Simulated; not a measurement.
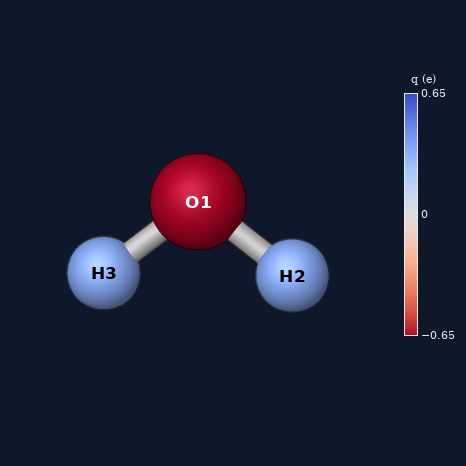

Atoms are coloured by their Mulliken charges. The computed structure is the end point of a PBE0-D4/def2-TZVP optimisation. No frequency run is at hand to confirm it as a minimum. Level of theory: RKS PBE0-D4/def2-TZVP.

List the Mulliken charges.

```tsv
atom	value (e)
O1	−0.65
H2	0.32
H3	0.32
```

Mulliken values depend strongly on the basis set and can even reverse the polarity of a bond.

The PBE0-D4/def2-TZVP relaxation behind this (3 atoms in its input) took 0.7 s (wall time) on 2 threads of Intel Xeon 6975P-C. The host was shared with other jobs. The program was a development build.
